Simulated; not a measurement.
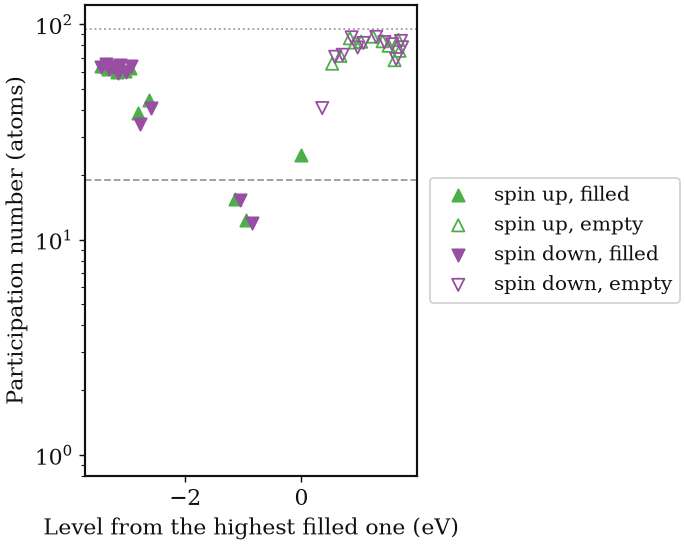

Levels near the gap of a 95-atom cell against the number of atoms over which each spreads (dotted: all atoms; dashed: a fifth of them). Host SiC with P on a site of C and a vacancy of C.

Structure: Si48C46P (defect cell), 95 atoms in the cell, cell charge −2 e; a = 9.23 Å, b = 10.66 Å, c = 10.08 Å, α = 90.00°, β = 90.00°, γ = 90.00°.

Method: DFT, r2SCAN, PAW, plane waves, one k point, (0.25, 0.25, 0.25), 500 eV cutoff.

**Which of these levels are localised (under the dashed line)?**

4 of the 48 levels shown spread over less than a fifth of the cell: −1.15 eV (spin up, filled, over about 15 atoms, mostly Si), −1.05 eV (spin down, filled, over about 15 atoms, mostly Si), −0.96 eV (spin up, filled, over about 12 atoms, mostly Si) and −0.85 eV (spin down, filled, over about 12 atoms, mostly Si).

**How far apart are the highest filled and the lowest empty level?**

The lowest empty level lies 0.36 eV above the highest filled one.

**What is the spin state?**

The cell's moment is 1.0 μB.

One k point in a finite cell, so levels carry errors of tenths of an eV.

Run time: the r2SCAN single point behind this (95 atoms in its input) took 17 s (wall time) on one NVIDIA H100 GPU, with 4 threads of AMD EPYC 7R13. The host was shared with other jobs. The program was a development build.
